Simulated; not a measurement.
BH4Si (doublet)

```
atom    x (Å)    y (Å)    z (Å)
   B  -0.0040  -1.0396   0.1149
  Si   0.0033   0.8708  -0.0962
   H  -0.7507  -1.5457   0.8973
   H   0.7382  -1.7099  -0.5376
   H   0.8815   1.6157  -1.0323
   H  -0.8684   1.8087   0.6539
```

Geometry: PBE0-D4/def2-TZVP.

The calculation used UKS PBE0-D4/def2-TZVPP.

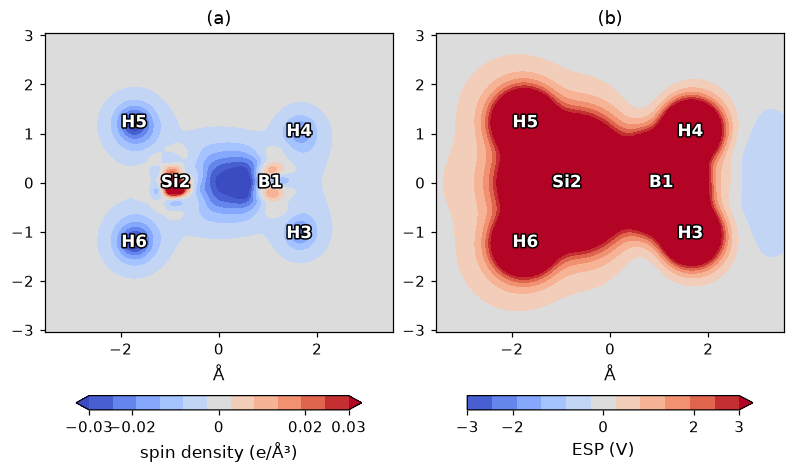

Figure 1. (a) spin density (α minus β); (b) molecular electrostatic potential on the molecular plane.

Q: Describe what can be read from this map.

A: The section cuts through B, Si and H sites.
The unpaired spin (1 electron) lies mostly on Si2 (about 0.7) and B1 (about 0.3), in electrons by Hirshfeld's partition.
In this plane, outside the dense part of the molecule, the potential is most negative (−0.6 V) near H3 and H4.

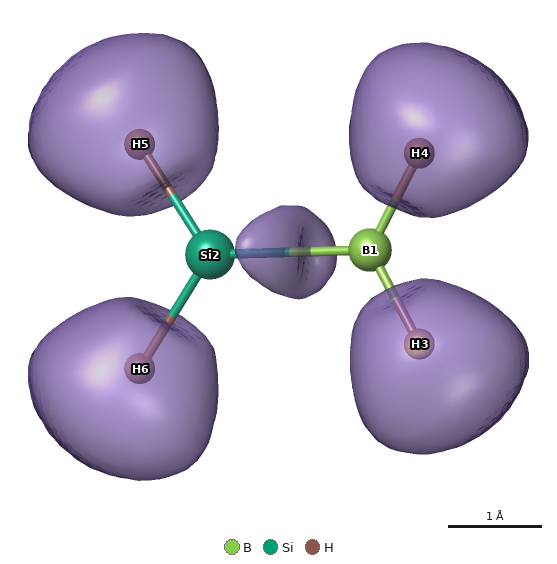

Figure 2. Isosurface of the ELF at 0.9 (purple), seen at a tilt. Core shells and regions of very low density are left out.

Q: Where are the electrons localised?

A: The surface consists of one region between bonded B–Si atoms (shared pairs) and four regions around hydrogen nuclei.


Si–B (1.92 Å): the ELF peaks at about 0.95 between the atoms: a shared electron pair. B–H (1.19 Å): the ELF climbs to about 1 towards the hydrogen, as it does in any bond to H: a covalent bond by its length.

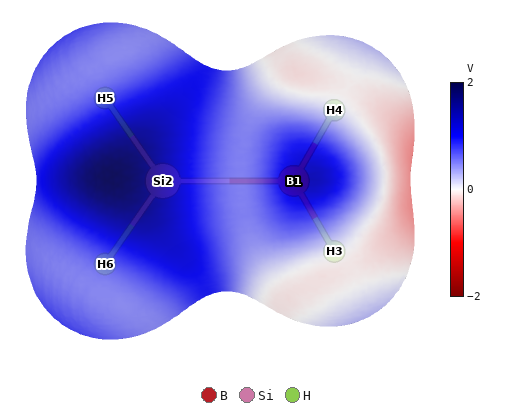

Figure 3. The electrostatic potential painted on the density surface at 0.004 e/bohr³, seen across its widest extent; the colour scale runs from red (negative) to blue (positive).

Q: Which sites attract a positive test charge, and which a negative one?

A: A positive charge is drawn to the negative regions and a negative charge to the positive ones. The most negative region (about −0.4 V) lies over H3, the most positive (about +1.9 V) over Si2.

The PBE0-D4/def2-TZVPP run behind this (6 atoms in its input) took 1.9 s of wall time on 2 threads of Arm Neoverse V1. Command: `dft run in.yaml --threads 2 --pin off --events-out ev --progress --plain --max-ram 4352MiB`. The host was shared, so the time is rough. The program was a development build.
